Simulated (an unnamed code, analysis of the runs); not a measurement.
# A homologous series of junctions, from (SiH2)2 chain with methyl sulfide ends, between Au (111) faces with adatoms, part 2 of 4

How fast does the conductance fall as the molecule grows?

unnamed code; DFT PBE, plane waves, PAW; relaxation of a junction, electrodes held but for their tips (the session's first sound run).

So far. Step 2 (Relaxing the junction, 90 atoms, molecule oligosilane …): The largest force component on a free atom ends at 0.044 eV/Å, under the limit of 0.05. The apex atoms end 9.50 Å apart, and their nearest bridge atoms lie at 2.39 Å (Au–S) and 2.39 Å (Au–S).

## (3) Transmission between the leads, 90 atoms, molecule oligosilane 2, methyl sulfide ends, units 2

This step: DFT PBE, plane waves, PAW; transmission of a junction between electrodes (unnamed code).

The cell is now read as a scatterer between two semi-infinite leads, named by two sites one period apart. The scattering states in its self-consistent potential are matched to the leads' states at each energy. A mesh across the current samples the surface zone of the faces.

The input, input.yaml:

```yaml
crystal:
  lattice:
    - [8.8246926292, 0.0, 0.0]
    - [4.4123463146, 7.6424079975, 0.0]
    - [0.0, 0.0, 30.6719129035]
  atoms:
    - { symbol: Au, position: [0.722222222, 0.722222222, 0.0] }
    - { symbol: Au, position: [0.722222222, 0.055555556, 0.0] }
    - { symbol: Au, position: [0.722222222, 0.388888889, 0.0] }
    - { symbol: Au, position: [0.055555556, 0.722222222, 0.0] }
    - { symbol: Au, position: [0.055555556, 0.055555556, 0.0] }
    - { symbol: Au, position: [0.055555556, 0.388888889, 0.0] }
    - { symbol: Au, position: [0.388888889, 0.722222222, 0.0] }
    - { symbol: Au, position: [0.388888889, 0.055555556, 0.0] }
    - { symbol: Au, position: [0.388888889, 0.388888889, 0.0] }
    - { symbol: Au, position: [0.833333333, 0.833333333, 0.078305423] }
    - { symbol: Au, position: [0.833333333, 0.166666667, 0.078305423] }
    - { symbol: Au, position: [0.833333333, 0.5, 0.078305423] }
    - { symbol: Au, position: [0.166666667, 0.833333333, 0.078305423] }
    - { symbol: Au, position: [0.166666667, 0.166666667, 0.078305423] }
    - { symbol: Au, position: [0.166666667, 0.5, 0.078305423] }
    - { symbol: Au, position: [0.5, 0.833333333, 0.078305423] }
    - { symbol: Au, position: [0.5, 0.166666667, 0.078305423] }
    - { symbol: Au, position: [0.5, 0.5, 0.078305423] }
    - { symbol: Au, position: [0.944444444, 0.944444444, 0.156610846] }
    - { symbol: Au, position: [0.944444444, 0.277777778, 0.156610846] }
    - { symbol: Au, position: [0.944444444, 0.611111111, 0.156610846] }
    - { symbol: Au, position: [0.277777778, 0.944444444, 0.156610846] }
    - { symbol: Au, position: [0.277777778, 0.277777778, 0.156610846] }
    - { symbol: Au, position: [0.277777778, 0.611111111, 0.156610846] }
    - { symbol: Au, position: [0.611111111, 0.944444444, 0.156610846] }
    - { symbol: Au, position: [0.611111111, 0.277777778, 0.156610846] }
    - { symbol: Au, position: [0.611111111, 0.611111111, 0.156610846] }
    - { symbol: Au, position: [0.055555556, 0.055555556, 0.23491627] }
    - { symbol: Au, position: [0.055555556, 0.388888889, 0.23491627] }
    - { symbol: Au, position: [0.055555556, 0.722222222, 0.23491627] }
    - { symbol: Au, position: [0.388888889, 0.055555556, 0.23491627] }
    - { symbol: Au, position: [0.388888889, 0.388888889, 0.23491627] }
    - { symbol: Au, position: [0.388888889, 0.722222222, 0.23491627] }
    - { symbol: Au, position: [0.722222222, 0.055555556, 0.23491627] }
    - { symbol: Au, position: [0.722222222, 0.388888889, 0.23491627] }
    - { symbol: Au, position: [0.722222222, 0.722222222, 0.23491627] }
    - { symbol: Au, position: [0.5036889122, 0.4995655856, 0.3059550989] }
    - { symbol: S, position: [0.4097936752, 0.4635447622, 0.3763137871] }
    - { symbol: C, position: [0.4400965021, 0.2420624987, 0.3742071767] }
    - { symbol: Si, position: [0.5965287776, 0.4333750705, 0.4271163326] }
    - { symbol: Si, position: [0.4769976373, 0.4354627003, 0.4958880118] }
    - { symbol: S, position: [0.6374441984, 0.4546098556, 0.5473903846] }
    - { symbol: C, position: [0.8176946431, 0.2275941733, 0.5511246234] }
    - { symbol: H, position: [0.5770897416, 0.1451289761, 0.3676817393] }
    - { symbol: H, position: [0.3586212373, 0.2428633331, 0.3471008445] }
    - { symbol: H, position: [0.3953920971, 0.2141009102, 0.404896612] }
    - { symbol: H, position: [0.61196851, 0.5937291945, 0.4231743022] }
    - { symbol: H, position: [0.7689952912, 0.2729171858, 0.4184285462] }
    - { symbol: H, position: [0.4574889419, 0.2787924546, 0.5035739854] }
    - { symbol: H, position: [0.3042735358, 0.5995737316, 0.499661381] }
    - { symbol: H, position: [0.7675398052, 0.1383704124, 0.5570615488] }
    - { symbol: H, position: [0.8968208725, 0.2240215386, 0.5791086733] }
    - { symbol: H, position: [0.895828556, 0.1930346782, 0.5212051625] }
    - { symbol: Au, position: [0.4893451986, 0.5071724981, 0.615765001] }
    - { symbol: Au, position: [0.277777778, 0.277777778, 0.686778307] }
    - { symbol: Au, position: [0.277777778, 0.611111111, 0.686778307] }
    - { symbol: Au, position: [0.277777778, 0.944444444, 0.686778307] }
    - { symbol: Au, position: [0.611111111, 0.277777778, 0.686778307] }
    - { symbol: Au, position: [0.611111111, 0.611111111, 0.686778307] }
    - { symbol: Au, position: [0.611111111, 0.944444444, 0.686778307] }
    - { symbol: Au, position: [0.944444444, 0.277777778, 0.686778307] }
    - { symbol: Au, position: [0.944444444, 0.611111111, 0.686778307] }
    - { symbol: Au, position: [0.944444444, 0.944444444, 0.686778307] }
    - { symbol: Au, position: [0.388888889, 0.388888889, 0.76508373] }
    - { symbol: Au, position: [0.388888889, 0.722222222, 0.76508373] }
    - { symbol: Au, position: [0.388888889, 0.055555556, 0.76508373] }
    - { symbol: Au, position: [0.722222222, 0.388888889, 0.76508373] }
    - { symbol: Au, position: [0.722222222, 0.722222222, 0.76508373] }
    - { symbol: Au, position: [0.722222222, 0.055555556, 0.76508373] }
    - { symbol: Au, position: [0.055555556, 0.388888889, 0.76508373] }
    - { symbol: Au, position: [0.055555556, 0.722222222, 0.76508373] }
    - { symbol: Au, position: [0.055555556, 0.055555556, 0.76508373] }
    - { symbol: Au, position: [0.5, 0.5, 0.843389154] }
    - { symbol: Au, position: [0.5, 0.833333333, 0.843389154] }
    - { symbol: Au, position: [0.5, 0.166666667, 0.843389154] }
    - { symbol: Au, position: [0.833333333, 0.5, 0.843389154] }
    - { symbol: Au, position: [0.833333333, 0.833333333, 0.843389154] }
    - { symbol: Au, position: [0.833333333, 0.166666667, 0.843389154] }
    - { symbol: Au, position: [0.166666667, 0.5, 0.843389154] }
    - { symbol: Au, position: [0.166666667, 0.833333333, 0.843389154] }
    - { symbol: Au, position: [0.166666667, 0.166666667, 0.843389154] }
    - { symbol: Au, position: [0.611111111, 0.611111111, 0.921694577] }
    - { symbol: Au, position: [0.611111111, 0.944444444, 0.921694577] }
    - { symbol: Au, position: [0.611111111, 0.277777778, 0.921694577] }
    - { symbol: Au, position: [0.944444444, 0.611111111, 0.921694577] }
    - { symbol: Au, position: [0.944444444, 0.944444444, 0.921694577] }
    - { symbol: Au, position: [0.944444444, 0.277777778, 0.921694577] }
    - { symbol: Au, position: [0.277777778, 0.611111111, 0.921694577] }
    - { symbol: Au, position: [0.277777778, 0.944444444, 0.921694577] }
    - { symbol: Au, position: [0.277777778, 0.277777778, 0.921694577] }
kpoints:
  mp_grid: { grid: [4, 4, 1] }
scf:
  occupations: { method: fermi_dirac, width: 0.1 }
hamiltonian:
  xc: pbe
output:
  transmission: { leads: [[81, 0]], e_range: [-0.7, 0.7], de: 0.035, kmesh: [4, 4] }
  dos: { projected: true, e_range: [-5, 4] }
  write_potential: true
  write_density: true
  volumetric_format: npy
```

Started as:

```
> dft run input.yaml --threads 16 --pin off --max-ram 61440MiB --backend cuda --events-out ev --progress --plain --runs-dir out --max-vram 78GiB
```

Numbers of over 12 decimals in the logs are rounded to 6 here.

Output:

```text
[...]
Crystal: 90 atoms, lattice volume = 2068.572 Å³
Basis set: ecut = 420 eV, 40501 PW (Γ)
Bands: 867, of which v1, the nominal top of the filled ones, is band 722 counted from 1 (721 counted from 0)
Symmetry: 1 space group operations
[...]
k-points: 10 of 16 (time reversal used)
[...]
SCF iter   1: F=—  HF=-976782.948034 eV  |F-HF|=—  |Δ(HF+E_count)|=         —  Δρ=3.66e-3  dr2=9.18e0  ethr=1.77e-3  ⟨swp⟩=6.0  Hψ=33746  notcnv=0  defer=26
[...]
SCF iter   9: F=-976782.603069 eV  HF=-976782.603069 eV  |F-HF|=8.85e-9  |Δ(HF+E_count)|=   2.49e-8  Δρ=1.09e-6  dr2=3.50e-8  ethr=6.93e-12  ⟨swp⟩=11.9  Hψ=38346  notcnv=0
SCF 1 converged in 9 iterations: F = -976782.603069 eV  dr2 = 3.50e-8
[...]
transmission: 48 of 480 steps passed
transmission: 98 of 480 steps passed
transmission: 154 of 480 steps passed
[...]
SCF converged after 9 iterations
[...]
--- Transmission ---
  basis      : 595 plane waves across, 48 finite elements along
  points     : 10, standing for a mesh of 4 x 4
  on the GPU : 10 of these points
  filling    : by the input's occupations and mesh, since the crystals that have channels conduct as metals do. If one of these is a semiconductor, that mesh has misplaced its level
  energies   : 41 from -0.700000 to 0.700000 eV about the Fermi level, 0.035000 eV apart; the leads are filled to 0.000000 eV, and channels, transmission and decay are at 0.000000 eV
  crystal 0  : Au9, at the sites [81, 0], period 2.4018 Å, over 19.21 Å; its Hamiltonian steps by up to 26.1 meV: too much for a lead, lay more layers or, if its atoms are ordered, name the step of that order
    offset         : up to 0.0000 Å between an atom of the period and one for which it stands
    filled         : 0.4 meV under the level at which it is neutral
    channels       : 7.687500e0 a spin
    conductance    : 8.8242e14 S/m² at 300 K; may be off by some 0.0 % by where its bands' edges are placed, 11.5 % from the k-mesh, 0.0 % from the distance to neutral
  junction   : crystal 0 to crystal 0, -0.50 to 27.77 Å
    transmission   : 5.107552e-2 a spin
    conductance    : 5.9199e12 S/m² at 300 K (4.4087e12 on every other point, 5.8642e12 on every other energy)
    error estimate : 0.9 % from the energy spacing and 10.4 % from band edges of the leads and from resonances (wavevectors taken as independent; lower de), 54.6 % from the k-mesh, 370.0 % from the steps of its leads' Hamiltonians or their offsets (lay more layers), 0.1 % from the distance to neutral
    resistance     : 1.6779e-1 Ω µm² beyond half of each lead's own
```

The job ended after 3 min (1 × NVIDIA GB200 with 16 threads of Arm Neoverse V2, shared host; peak memory 18 GiB; 24 min of CPU time).

Reading the cycles: dr2 is the Hartree energy of the density residual (eV), the measure of convergence; HF is the Harris–Foulkes estimate of the energy, which meets the free energy F at convergence.

Numbers from this step:

```yaml
energy_at_zero_smearing: -976782.1239 eV
transmission_at_the_fermi_level: 0.05108
step_of_the_lead_s_hamiltonian: 26.1 meV
conductance: 0.05153 G₀
conductance_of_the_bulk_lead_a_3x3_cell_mean_over_the_mesh: 7.681 G₀
channels_of_the_bulk_lead_one_spin_mean_over_the_mesh: 7.688
```

Table of transmission, one spin by energy, zero at the Fermi level:

```csv
energy (eV),"transmission, one spin"
-0.700,0.0275
-0.630,0.0315
-0.525,0.0470
-0.490,0.0508
-0.455,0.0473
-0.385,0.0357
-0.280,0.0367
-0.210,0.0394
-0.140,0.0426
-0.035,0.0485
0.000,0.0511
0.035,0.0542
0.140,0.0698
0.210,0.122
0.280,0.0573
0.385,0.043
0.455,0.0467
0.525,0.0522
0.630,0.0640
0.700,0.0747
```

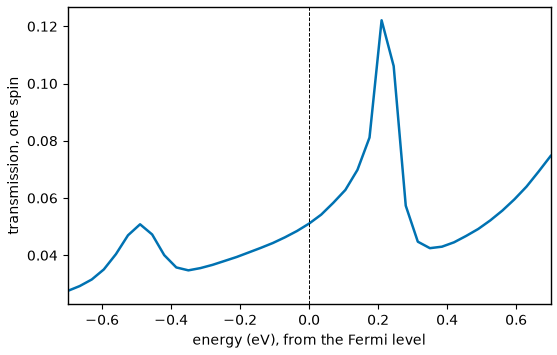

Transmission, one spin against energy.

Table of open channels of the lead, one spin by energy, zero at the Fermi level:

```csv
energy (eV),"open channels of the lead, one spin"
-0.700,5.69
-0.595,5.81
-0.490,5.81
-0.385,6.56
-0.280,7.69
-0.175,7.69
-0.070,7.69
0.000,7.69
0.070,7.69
0.175,7.69
0.280,7.31
0.385,7.31
0.490,7.31
0.595,7.31
0.700,7.31
```

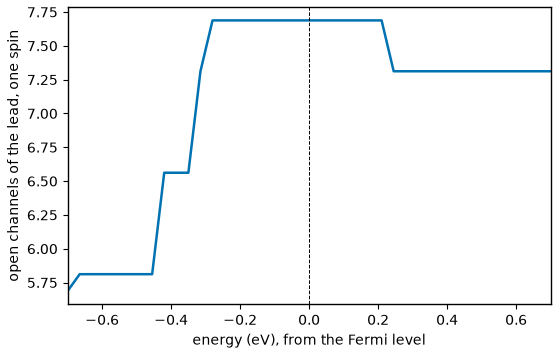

Open channels of the lead, one spin, plotted against energy.

The planar mean of the electrostatic potential energy, less the Fermi level oscillates, so the rows of the table below give means over windows of 2 Å about each position, cut where the curve ends. Its maxima inside the range that stand out by 2 % of the span (Å: eV): 1.1: 0.841, 3.5: 0.885, 6.0: 0.926, 8.5: 2.87, 10.4: 3.25, 12.4: 1.66, 14.2: 2.62, 16.0: 1.75, 18.0: 3.08, 19.6: 2.97, 22.3: 0.946, 24.6: 0.732, 27.0: 0.767, 29.5: 0.838. Its minima: 2.4: -16.2, 4.7: -15.9, 7.1: -15.8, 9.5: 2.28, 11.4: 0.502, 13.1: 0.557, 15.3: 0.505, 17.0: 0.602, 18.7: 2.26, 21.0: -16.0, 23.4: -16.2, 25.8: -16.2, 28.4: -15.9.

The planar mean of the electrostatic potential energy, less the Fermi level by z; means over each step:

```csv
z (Å),"planar mean of the electrostatic potential energy, less the Fermi level (eV)"
0,-9.51
2,-8.52
4,-7.04
6,-6.29
8,-5.09
10,2.65
12,1.08
14,1.82
16,1.09
18,2.35
20,-2.71
22,-6.49
24,-8.19
26,-9.29
28,-8.99
30,-5.23
```

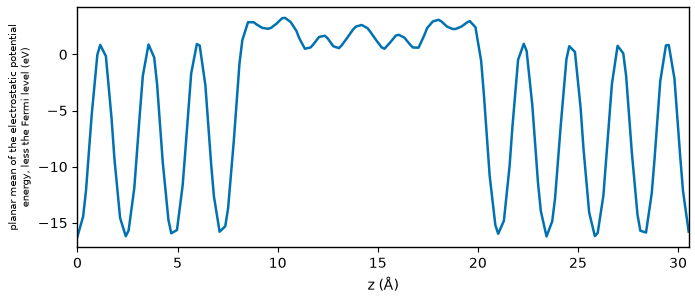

Planar mean of the electrostatic potential energy, less the Fermi level against z.

By hand: the program gives 5.9199 × 10^12 S/m² over the cell's cross-section of 67.44 Å² = 6.744 × 10^-19 m², so one cell conducts 3.992 × 10^-6 S. Divided by G0 = 2e²/h = 7.748 × 10^-5 S this is 0.0515 G0, a resistance of 250 kΩ.

The conductance is 0.0515 G₀. The value hangs on where a semilocal functional puts the molecule's levels, which is known only roughly. The lead's Hamiltonian steps by 26.1 meV, which the program calls too much for a lead. The largest term of the program's error estimate is 370 %, from the steps of its leads' Hamiltonians or their offsets.

## (4) Landauer integrals, 90 atoms

This step: Landauer integrals over the computed T(E), interpolated linearly between its energies (analysis of the runs above).

Conductance and thermopower are moments of T(E) over the thermal window; sliding the window along E stands for a gate that leaves T(E) rigid.

Numbers from this step:

```
conductance at 300 K, interpolated from T(E) : 0.05168 G₀
thermopower at 300 K                         : -12.83 μV/K
Lorenz number over L0                        : 1.033
```

T(E) held rigid; rough near sharp steps of T(E). Conductance at 300 K against shift of the leads' level:

```csv
shift of the leads' level (eV),conductance at 300 K (G₀)
-0.350,0.0364
-0.300,0.0365
-0.250,0.0380
-0.200,0.0400
-0.150,0.0422
-0.100,0.0448
-0.050,0.0478
0.000,0.0517
0.050,0.0568
0.100,0.0646
0.150,0.0777
0.200,0.0934
0.250,0.0856
0.300,0.0602
0.350,0.0470
```

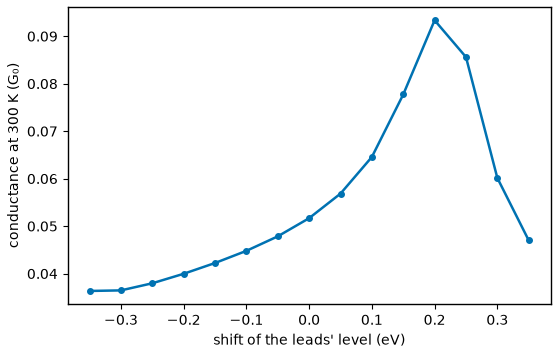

Conductance at 300 K, plotted against shift of the leads' level.

T(E) held rigid; rough near sharp steps of T(E). The thermopower at 300 K by shift of the leads' level:

```csv
shift of the leads' level (eV),thermopower at 300 K (μV/K)
-0.350,5.06
-0.300,-3.36
-0.250,-6.69
-0.200,-7.80
-0.150,-8.37
-0.100,-9.18
-0.050,-10.6
0.000,-12.8
0.050,-16.6
0.100,-22.7
0.150,-27.3
0.200,-8.80
0.250,31.6
0.300,46.9
0.350,21.9
```

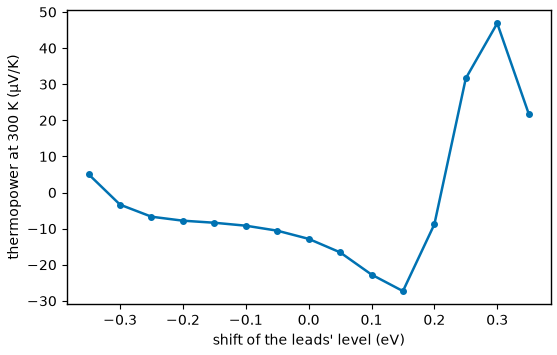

Thermopower at 300 K, plotted against shift of the leads' level.

The two levels move by half the bias each and T(E) is held rigid. The current from the zero-bias T(E) by bias:

```csv
bias (V),current from the zero-bias T(E) (μA)
0.000,0
0.100,0.402
0.200,0.815
0.300,1.26
0.400,1.75
0.500,2.26
0.600,2.68
0.700,3.03
0.800,3.35
```

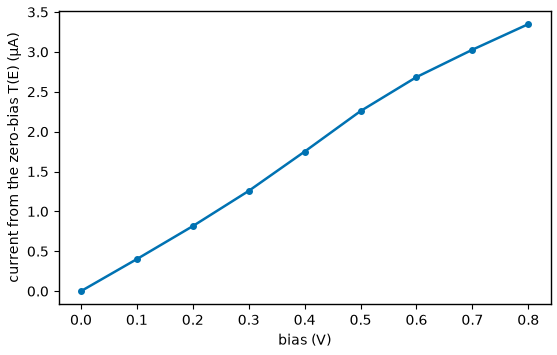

Current from the zero-bias T(E) against bias.

By hand, Mott's formula: S = −(π²k²T/3e) d ln T/dE, and π²k²T/3e = 7.33 μV/K × eV at 300 K. The computed T is 0.0463 at -0.070 eV and 0.0583 at +0.070 eV, so d ln T/dE ≈ 1.65 per eV and S ≈ -12.1 μV/K, against -12.8 from the integrals.

The thermopower is -12.8 μV/K. The Lorenz ratio is 1.03, where the Wiedemann-Franz law gives 1. These values rest on a semilocal level alignment and on the mesh across the current. Moving the level by up to 0.1 eV either way gives -23 to -9.2 μV/K.

(Continued in part 3 of 4.)

[Logs are printed without paths, hosts, clocks, repeated set-up lines and the standing remarks that a program may print on its own settings, such as how far it seeks lower states.]

[Hosts, paths, dates, database ids (printed as entryN), source tags and the programs' standing remarks are cut or masked in the printed files.]
